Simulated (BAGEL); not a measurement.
# One shape, several levels: triplet SiCl3F

Aim: a comparison of 5 runs (UHF/STO-3G, ROHF/6-31G*, ROHF/cc-pVDZ, UHF/6-31G*, UHF/cc-pVDZ) of triplet SiCl3F. 

The calculation is run with BAGEL 1.2.2.

1 further run of the same task is left out (set aside as unsound or not needed).

## (1) The structure to begin with

SiCl3F: 5 atoms, total charge 0, spin state triplet. As SMILES of the parent species, `F[Si](Cl)(Cl)Cl`. The coordinates come from a PBE0-D4/def2-TZVP relaxation. That shape belongs to the parent species and isn't relaxed for this state.

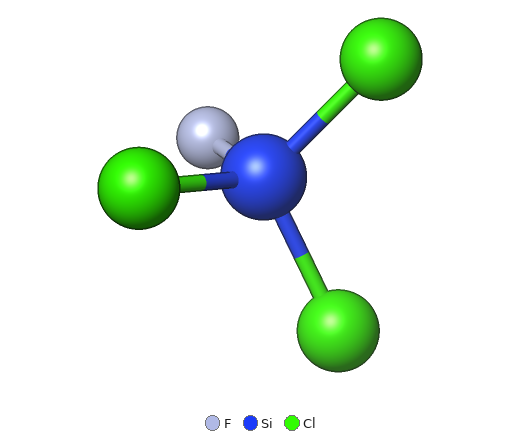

Viewed from a chosen angle; fluorine light blue, silicon blue, chlorine green.

## (2) The energy at UHF/STO-3G (density fitting with cc-pvqz-jkfit) (run 1)

hf.json reads:

```json
{ "bagel" : [

{
  "title" : "molecule",
  "basis" : "sto-3g",
  "df_basis" : "cc-pvqz-jkfit",
  "angstrom" : true,
  "geometry" : [
    { "atom" : "F", "xyz" : [    0.865040,   -0.916770,    1.050170 ] },
    { "atom" : "Si", "xyz" : [    0.034630,   -0.036690,    0.042040 ] },
    { "atom" : "Cl", "xyz" : [   -1.606480,    0.640470,    0.993830 ] },
    { "atom" : "Cl", "xyz" : [   -0.482630,   -1.187850,   -1.527970 ] },
    { "atom" : "Cl", "xyz" : [    1.189430,    1.500840,   -0.558060 ] }
  ]
},
{
  "title" : "uhf",
  "nopen" : 2
},
{
  "title" : "print",
  "file" : "orbitals.molden",
  "orbitals" : true
}

]}
```

Launch:

```
BAGEL_NUM_THREADS=1 BAGEL hf.json > hf.out
```

Log:

```text
* using 1 threads per process

  ===============================================================
  ===============================================================

  *** Geometry ***

  { "atom" : "F", "xyz" : [      1.634689,     -1.732444,      1.984534 ] },
  { "atom" : "Si", "xyz" : [      0.065441,     -0.069334,      0.079444 ] },
  { "atom" : "Cl", "xyz" : [     -3.035807,      1.210313,      1.878067 ] },
  { "atom" : "Cl", "xyz" : [     -0.912039,     -2.244711,     -2.887445 ] },
  { "atom" : "Cl", "xyz" : [      2.247697,      2.836177,     -1.054581 ] },

  Number of auxiliary basis functions:      698

  Since a DF basis is specified, we compute 2- and 3-index integrals:
    o Being stored without compression. Storage requirement is 0.009 GB

  Number of basis functions:       41
  Number of electrons      :       74

    * METHOD: MOLECULE                             0.29

  *** Open-shell HF ***

  === Nuclear Repulsion ===
   451.5872189602

      * DIIS with orbital gradients will be used.

  === UHF iteration (sto-3g) ===
      0      -1747.10817221          0.01916869           0.10
      1      -1747.18954456          0.00506418           0.09
      2      -1747.19563051          0.00122429           0.09
      3      -1747.19671592          0.00052160           0.09
      4      -1747.19732610          0.00008254           0.09
      5      -1747.19735731          0.00002776           0.09
      6      -1747.19736283          0.00001008           0.10
      7      -1747.19736393          0.00000541           0.10
      8      -1747.19736412          0.00000638           0.09
      9      -1747.19736399          0.00000371           0.09
     10      -1747.19736402          0.00000079           0.10
     11      -1747.19736403          0.00000024           0.09
     12      -1747.19736403          0.00000012           0.09
     13      -1747.19736403          0.00000005           0.09
     14      -1747.19736403          0.00000002           0.09
     15      -1747.19736403          0.00000002           0.09
     16      -1747.19736403          0.00000002           0.09
     17      -1747.19736403          0.00000002           0.09
     18      -1747.19736403          0.00000002           0.09
     19      -1747.19736403          0.00000002           0.10
     20      -1747.19736403          0.00000002           0.09
     21      -1747.19736403          0.00000002           0.09
     22      -1747.19736403          0.00000002           0.09
     23      -1747.19736403          0.00000002           0.10
     24      -1747.19736403          0.00000002           0.09
     25      -1747.19736403          0.00000001           0.09
     26      -1747.19736403          0.00000001           0.09
     27      -1747.19736403          0.00000001           0.09
     28      -1747.19736403          0.00000001           0.09
     29      -1747.19736403          0.00000001           0.09
     30      -1747.19736403          0.00000001           0.09
     31      -1747.19736403          0.00000001           0.10
     32      -1747.19736403          0.00000001           0.10
     33      -1747.19736403          0.00000001           0.10
    * SCF iteration converged.

    * S^2 (UHF) is 2.0076

    * Permanent dipole moment:
           (   -0.247033,     0.261845,    -0.299864) a.u.

    * METHOD: UHF                                  3.31

    * METHOD: PRINT                                0.00

  ===============================================================
```

Run time: 3.9 s. Hardware: 1 thread of Intel Xeon 6975P-C (Granite Rapids), shared host; peak memory 0.1 GiB.

## (3) A single-point energy at ROHF/6-31G(d) (density fitting with cc-pvqz-jkfit, spherical functions) (run 2)

input.json reads:

```json
{ "bagel" : [

{
  "title" : "molecule",
  "basis" : "6-31gs.json",
  "df_basis" : "cc-pvqz-jkfit",
  "angstrom" : "true",
  "geometry" : [
    { "atom" : "F", "xyz" : [    0.865040,   -0.916770,    1.050170 ] },
    { "atom" : "Si", "xyz" : [    0.034630,   -0.036690,    0.042040 ] },
    { "atom" : "Cl", "xyz" : [   -1.606480,    0.640470,    0.993830 ] },
    { "atom" : "Cl", "xyz" : [   -0.482630,   -1.187850,   -1.527970 ] },
    { "atom" : "Cl", "xyz" : [    1.189430,    1.500840,   -0.558060 ] }
  ]
},
{
  "title" : "rohf",
  "nopen" : 2
},
{
  "title" : "print",
  "file" : "orbitals.molden",
  "orbitals" : "true"
}

]}
```

The basis set 6-31G* is read from a file made from the Basis Set Exchange's data (not shown).

Launch:

```
BAGEL_NUM_THREADS=1 BAGEL input.json > input.out
```

Log:

```text
* using 1 threads per process

  ===============================================================
  ===============================================================

  *** Geometry ***

  { "atom" : "F", "xyz" : [      1.634689,     -1.732444,      1.984534 ] },
  { "atom" : "Si", "xyz" : [      0.065441,     -0.069334,      0.079444 ] },
  { "atom" : "Cl", "xyz" : [     -3.035807,      1.210313,      1.878067 ] },
  { "atom" : "Cl", "xyz" : [     -0.912039,     -2.244711,     -2.887445 ] },
  { "atom" : "Cl", "xyz" : [      2.247697,      2.836177,     -1.054581 ] },

  Number of auxiliary basis functions:      698

  Since a DF basis is specified, we compute 2- and 3-index integrals:
    o Being stored without compression. Storage requirement is 0.041 GB

  Number of basis functions:       86
  Number of electrons      :       74

    * METHOD: MOLECULE                             0.39

  *** Open-shell HF ***

  === Nuclear Repulsion ===
   451.5872189602

      * DIIS with orbital gradients will be used.

  === ROHF iteration (6-31gs.json) ===
      0      -1766.51552284          0.02841001           0.25
      1      -1766.60291951          0.01999076           0.24
      2      -1766.63810861          0.01240301           0.24
      3      -1766.66173822          0.00090282           0.24
      4      -1766.66400534          0.00064660           0.25
      5      -1766.66566265          0.00047314           0.24
      6      -1766.66747992          0.00017399           0.24
      7      -1766.66771546          0.00010604           0.25
      8      -1766.66776370          0.00005511           0.25
      9      -1766.66782663          0.00002058           0.24
     10      -1766.66782040          0.00000679           0.24
     11      -1766.66782245          0.00000482           0.24
     12      -1766.66782205          0.00000539           0.24
     13      -1766.66782201          0.00000387           0.25
     14      -1766.66782208          0.00000158           0.24
     15      -1766.66782202          0.00000059           0.24
     16      -1766.66782192          0.00000020           0.24
     17      -1766.66782187          0.00000011           0.24
     18      -1766.66782187          0.00000008           0.25
     19      -1766.66782187          0.00000006           0.24
     20      -1766.66782187          0.00000007           0.24
     21      -1766.66782188          0.00000007           0.24
     22      -1766.66782188          0.00000007           0.24
     23      -1766.66782188          0.00000007           0.25
     24      -1766.66782189          0.00000007           0.25
     25      -1766.66782188          0.00000007           0.24
     26      -1766.66782188          0.00000007           0.24
     27      -1766.66782188          0.00000006           0.24
     28      -1766.66782188          0.00000007           0.24
     29      -1766.66782188          0.00000006           0.25
     30      -1766.66782188          0.00000005           0.24
     31      -1766.66782188          0.00000005           0.24
     32      -1766.66782188          0.00000004           0.24
     33      -1766.66782188          0.00000004           0.24
     34      -1766.66782189          0.00000003           0.24
     35      -1766.66782189          0.00000002           0.24
     36      -1766.66782188          0.00000002           0.24
     37      -1766.66782188          0.00000002           0.25
     38      -1766.66782189          0.00000002           0.24
     39      -1766.66782189          0.00000002           0.25
     40      -1766.66782188          0.00000002           0.24
     41      -1766.66782188          0.00000001           0.24
     42      -1766.66782188          0.00000001           0.24
    * SCF iteration converged.

    * S^2 (ROHF) is 2.0000

    * Permanent dipole moment:
           (   -0.002927,     0.003221,    -0.003551) a.u.

    * METHOD: ROHF                                10.64

    * METHOD: PRINT                                0.01

  ===============================================================
```

Wall time 11 s (1 thread of Intel Xeon 6975P-C (Granite Rapids), shared host); peak memory 0.18 GiB.

Run 3 isn't shown in full; the table further down has it.

## (4) The energy at UHF/6-31G(d) (density fitting with cc-pvqz-jkfit, spherical functions) (run 4)

input.json reads:

```json
{ "bagel" : [

{
  "title" : "molecule",
  "basis" : "6-31gs.json",
  "df_basis" : "cc-pvqz-jkfit",
  "angstrom" : true,
  "geometry" : [
    { "atom" : "F", "xyz" : [       0.865040,      -0.916770,       1.050170 ] },
    { "atom" : "Si", "xyz" : [       0.034630,      -0.036690,       0.042040 ] },
    { "atom" : "Cl", "xyz" : [      -1.606480,       0.640470,       0.993830 ] },
    { "atom" : "Cl", "xyz" : [      -0.482630,      -1.187850,      -1.527970 ] },
    { "atom" : "Cl", "xyz" : [       1.189430,       1.500840,      -0.558060 ] }
  ]
},

{
  "title" : "uhf",
  "nopen" : 2
},

{
  "title" : "print",
  "file" : "orbitals.molden",
  "orbitals" : true
}

]}
```

The basis set 6-31G* is read from a file made from the Basis Set Exchange's data (not shown).

Launch:

```
BAGEL_NUM_THREADS=1 BAGEL input.json > input.out
```

Log:

```text
* using 1 threads per process

  ===============================================================
  ===============================================================

  *** Geometry ***

  { "atom" : "F", "xyz" : [      1.634689,     -1.732444,      1.984534 ] },
  { "atom" : "Si", "xyz" : [      0.065441,     -0.069334,      0.079444 ] },
  { "atom" : "Cl", "xyz" : [     -3.035807,      1.210313,      1.878067 ] },
  { "atom" : "Cl", "xyz" : [     -0.912039,     -2.244711,     -2.887445 ] },
  { "atom" : "Cl", "xyz" : [      2.247697,      2.836177,     -1.054581 ] },

  Number of auxiliary basis functions:      698

  Since a DF basis is specified, we compute 2- and 3-index integrals:
    o Being stored without compression. Storage requirement is 0.041 GB

  Number of basis functions:       86
  Number of electrons      :       74

    * METHOD: MOLECULE                             0.39

  *** Open-shell HF ***

  === Nuclear Repulsion ===
   451.5872189602

      * DIIS with orbital gradients will be used.

  === UHF iteration (6-31gs.json) ===
      0      -1766.51552284          0.02841001           0.25
      1      -1766.61038249          0.01994830           0.24
      2      -1766.64739319          0.01235480           0.24
      3      -1766.67106388          0.00089825           0.24
      4      -1766.67366964          0.00065699           0.25
      5      -1766.67556041          0.00048686           0.24
      6      -1766.67779758          0.00016925           0.24
      7      -1766.67785799          0.00013190           0.24
      8      -1766.67797737          0.00006424           0.24
      9      -1766.67798680          0.00002791           0.24
     10      -1766.67798890          0.00000891           0.25
     11      -1766.67798915          0.00000398           0.25
     12      -1766.67798922          0.00000403           0.24
     13      -1766.67798919          0.00000364           0.24
     14      -1766.67798911          0.00000242           0.24
     15      -1766.67798910          0.00000166           0.25
     16      -1766.67798910          0.00000094           0.24
     17      -1766.67798910          0.00000064           0.26
     18      -1766.67798910          0.00000039           0.24
     19      -1766.67798910          0.00000025           0.24
     20      -1766.67798910          0.00000023           0.24
     21      -1766.67798910          0.00000021           0.24
     22      -1766.67798910          0.00000023           0.24
     23      -1766.67798910          0.00000023           0.24
     24      -1766.67798910          0.00000017           0.24
     25      -1766.67798910          0.00000014           0.24
     26      -1766.67798910          0.00000012           0.24
     27      -1766.67798910          0.00000010           0.24
     28      -1766.67798910          0.00000011           0.24
     29      -1766.67798910          0.00000010           0.24
     30      -1766.67798910          0.00000007           0.24
     31      -1766.67798910          0.00000003           0.24
     32      -1766.67798910          0.00000002           0.23
     33      -1766.67798910          0.00000002           0.24
     34      -1766.67798910          0.00000002           0.24
     35      -1766.67798910          0.00000001           0.24
     36      -1766.67798910          0.00000001           0.24
    * SCF iteration converged.

    * S^2 (UHF) is 2.0365

    * Permanent dipole moment:
           (    0.004680,    -0.004861,     0.005698) a.u.

    * METHOD: UHF                                  9.13

    * METHOD: PRINT                                0.01

  ===============================================================
```

It took 9.9 s on 1 thread of Intel Xeon 6975P-C (Granite Rapids), shared host; peak memory 0.18 GiB.

## (5) A single-point energy at UHF/cc-pVDZ (density fitting with cc-pvqz-jkfit) (run 5)

input.json reads:

```json
{ "bagel": [

{
  "title": "molecule",
  "basis": "cc-pvdz.json",
  "df_basis": "cc-pvqz-jkfit",
  "angstrom": true,
  "geometry": [
    { "atom": "F", "xyz": [    0.865040,   -0.916770,    1.050170 ] },
    { "atom": "Si", "xyz": [    0.034630,   -0.036690,    0.042040 ] },
    { "atom": "Cl", "xyz": [   -1.606480,    0.640470,    0.993830 ] },
    { "atom": "Cl", "xyz": [   -0.482630,   -1.187850,   -1.527970 ] },
    { "atom": "Cl", "xyz": [    1.189430,    1.500840,   -0.558060 ] }
  ]
},
{
  "title": "uhf",
  "nopen": 2
},
{
  "title": "print",
  "file": "orbitals.molden",
  "orbitals": true
}

]}
```

The basis set cc-pVDZ is read from a file made from the Basis Set Exchange's data (not shown).

Launch:

```
BAGEL_NUM_THREADS=1 BAGEL input.json > input.out
```

Log:

```text
* using 1 threads per process

  ===============================================================
  ===============================================================

  *** Geometry ***

  { "atom" : "F", "xyz" : [      1.634689,     -1.732444,      1.984534 ] },
  { "atom" : "Si", "xyz" : [      0.065441,     -0.069334,      0.079444 ] },
  { "atom" : "Cl", "xyz" : [     -3.035807,      1.210313,      1.878067 ] },
  { "atom" : "Cl", "xyz" : [     -0.912039,     -2.244711,     -2.887445 ] },
  { "atom" : "Cl", "xyz" : [      2.247697,      2.836177,     -1.054581 ] },

  Number of auxiliary basis functions:      698

  Since a DF basis is specified, we compute 2- and 3-index integrals:
    o Being stored without compression. Storage requirement is 0.041 GB

  Number of basis functions:       86
  Number of electrons      :       74

    * METHOD: MOLECULE                             0.36

  *** Open-shell HF ***

  === Nuclear Repulsion ===
   451.5872189602

      * DIIS with orbital gradients will be used.

  === UHF iteration (cc-pvdz.json) ===
      0      -1766.60817169          0.01907887           0.25
      1      -1766.69571686          0.01424420           0.24
      2      -1766.72827872          0.00858300           0.24
      3      -1766.75023030          0.00091943           0.24
      4      -1766.75289282          0.00066489           0.24
      5      -1766.75560489          0.00048561           0.24
      6      -1766.75819945          0.00021873           0.24
      7      -1766.75818638          0.00017735           0.24
      8      -1766.75844458          0.00013585           0.24
      9      -1766.75846457          0.00002380           0.24
     10      -1766.75846654          0.00001644           0.25
     11      -1766.75846695          0.00000349           0.24
     12      -1766.75846700          0.00000391           0.24
     13      -1766.75846697          0.00000356           0.24
     14      -1766.75846689          0.00000196           0.24
     15      -1766.75846689          0.00000107           0.25
     16      -1766.75846689          0.00000071           0.24
     17      -1766.75846689          0.00000048           0.24
     18      -1766.75846689          0.00000028           0.24
     19      -1766.75846689          0.00000019           0.24
     20      -1766.75846689          0.00000018           0.24
     21      -1766.75846689          0.00000018           0.24
     22      -1766.75846689          0.00000014           0.24
     23      -1766.75846689          0.00000007           0.24
     24      -1766.75846689          0.00000004           0.24
     25      -1766.75846689          0.00000004           0.24
     26      -1766.75846689          0.00000004           0.24
     27      -1766.75846689          0.00000004           0.24
     28      -1766.75846689          0.00000004           0.24
     29      -1766.75846689          0.00000004           0.24
     30      -1766.75846689          0.00000004           0.24
     31      -1766.75846689          0.00000004           0.24
     32      -1766.75846689          0.00000004           0.24
     33      -1766.75846689          0.00000004           0.24
     34      -1766.75846689          0.00000003           0.24
     35      -1766.75846689          0.00000003           0.25
     36      -1766.75846689          0.00000003           0.24
     37      -1766.75846689          0.00000003           0.24
     38      -1766.75846689          0.00000002           0.24
     39      -1766.75846689          0.00000001           0.24
     40      -1766.75846689          0.00000001           0.24
    * SCF iteration converged.

    * S^2 (UHF) is 2.0366

    * Permanent dipole moment:
           (    0.091045,    -0.096400,     0.110539) a.u.

    * METHOD: UHF                                 10.10

    * METHOD: PRINT                                0.01

  ===============================================================
```

Wall time 11 s (1 thread of Intel Xeon 6975P-C (Granite Rapids), shared host); peak memory 0.18 GiB.

## (6) The series

```csv
run,level,energy (Eh),dipole moment (D),⟨S²⟩,wall time
1,UHF/STO-3G (density fitting with cc-pvqz-jkfit),-1747.197364,1.19,2.008,3.9 s
2,"ROHF/6-31G* (density fitting with cc-pvqz-jkfit, spherical functions)",-1766.667822,0.01,2.000,11 s
3,ROHF/cc-pVDZ (density fitting with cc-pvqz-jkfit),-1766.748249,0.40,2.000,11 s
4,"UHF/6-31G* (density fitting with cc-pvqz-jkfit, spherical functions)",-1766.677989,0.02,2.037,9.9 s
5,UHF/cc-pVDZ (density fitting with cc-pvqz-jkfit),-1766.758467,0.44,2.037,11 s
```

## (7) Summary of results

| quantity | value |
| --- | --- |
| run 5: total energy | -1766.75847 Eh |
| run 5: dipole moment | 0.44 D |
| run 5: ⟨S²⟩ | 2.037 |

In words: The dipole moment (its size) runs from 0.01 D (ROHF/6-31G*) to 1.19 D (UHF/STO-3G). The two ends differ in method and basis. In run 1 the basis is minimal, so the values are rough. All runs together took 47 s, the longest 11 s.
